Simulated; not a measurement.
**Ir2C3: one candidate of a structure search**

The task: take a trial cell of Ir2C3 to zero force and stress.

Computed with an electronic-structure code (DFT PBE, scalar-relativistic, plane waves, PAW, unless a step's input says otherwise).

### Step 1. The structure to begin with

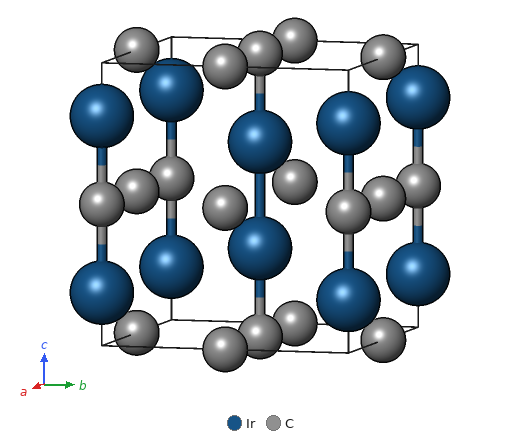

Start, viewed slightly off an axis; iridium blue, carbon grey. Atoms on the faces are drawn again on the opposite ones. The cell drawn here is the conventional one.

Structure file:

```
Ir C
1.0
    -2.32501    2.32501    2.58114
     2.32501   -2.32501    2.58114
     2.32501    2.32501   -2.58114
Ir C
2 3
Direct
  0.18795 0.18795 0.00000
  0.81205 0.81205 0.00000
  0.50000 0.00000 0.50000
  0.00000 0.50000 0.50000
  0.50000 0.50000 0.00000
```

The cell is invented: random cell by space group and Wyckoff sites (I4/mmm, No. 139). Lengths come from tabulated atomic sizes and are only a guess.

### Step 2. A first look at the guess

Input file input.yaml:

```yaml
crystal:
  lattice:
    - [-2.32500753, 2.32500753, 2.58113608]
    - [2.32500753, -2.32500753, 2.58113608]
    - [2.32500753, 2.32500753, -2.58113608]
  atoms:
    - { symbol: Ir, position: [0.18795392, 0.18795392, 0.0] }
    - { symbol: Ir, position: [0.81204608, 0.81204608, 0.0] }
    - { symbol: C, position: [0.5, 0.0, 0.5] }
    - { symbol: C, position: [0.0, 0.5, 0.5] }
    - { symbol: C, position: [0.5, 0.5, 0.0] }
basis:
  ecutwfc: 420
kpoints:
  mp_grid: { grid: [6, 6, 6] }
hamiltonian:
  xc: pbe
scf:
  occupations: { method: gaussian, width: 0.1 }
  lower_state_search: "off"
output:
  forces: true
  stress: true
  eigenvalues: true
```

Run with:

```
> dft run input.yaml --threads 1 --pin off --max-ram 2560MiB --backend cpu --events-out ev --progress --plain --runs-dir out
```

The log of the run, cut to the lines that bear on the results:

```text
Warning: RAYON_NUM_THREADS=1 ignored (pool sized by the plan → 1); use --threads N
[...]
Pseudopotentials: kind: paw
Pseudopotential: Ir, paw, valence charge 17, recommended cutoff 420 eV (normal), Ir.paw
Pseudopotential: C, paw, valence charge 4, recommended cutoff 420 eV (normal), C.paw
Functional definition: PBE
[...]
Crystal: 5 atoms, lattice volume = 55.811 Å³
Basis set: ecut = 420 eV, 1065 PW (Γ), exchange–correlation on 60×60×60 points (8 copies of the dense FFT grid, shifted against one another)
Bands: 28, of which v1, the nominal top of the filled ones, is band 23 counted from 1 (22 counted from 0)
Symmetry: 16 space group operations
Space group: I4/mmm (ITA 139), of the structure as read, at distance tolerance 3.8e-5 Å
[...]
SCF converged after 7 iterations
Free energy (F): -24602.079788 eV
[...]
E sigma→0 (E₀):  -24602.073079 eV
Entropy (-TS):   -0.013416 eV (-2.683 meV/atom)
Fermi energy:    16.370110 eV
[...]
--- Forces (eV/Å), atoms counted from 1 ---
  atom   1  Ir    -0.00000000    -0.00000000    11.66598098
  atom   2  Ir     0.00000000    -0.00000000   -11.66598098
  atom   3  C      0.00000000     0.00000000     0.00000000
  atom   4  C      0.00000000     0.00000000     0.00000000
  atom   5  C     -0.00000000     0.00000000     0.00000000
[...]
--- Stress (GPa, compression-positive) ---
      -12.971485      -0.000000      -0.000000
       -0.000000     -12.971485       0.000000
        0.000000       0.000000     257.432372
  P = ⅓ Tr σ = 77.1631 GPa (771.631 kbar)
--- Band table (eV; the first three rows and the last of 30) ---
[...]
```

It took 2.3 s on 1 thread of Arm Neoverse V2, shared host; peak memory 0.32 GiB.

From the probe: pressure 77.2 GPa, largest force 11.67 eV/Å, gap on this mesh none (metal). A cheap, loose relaxation comes first.

(Part 1 of 3 ends here.)
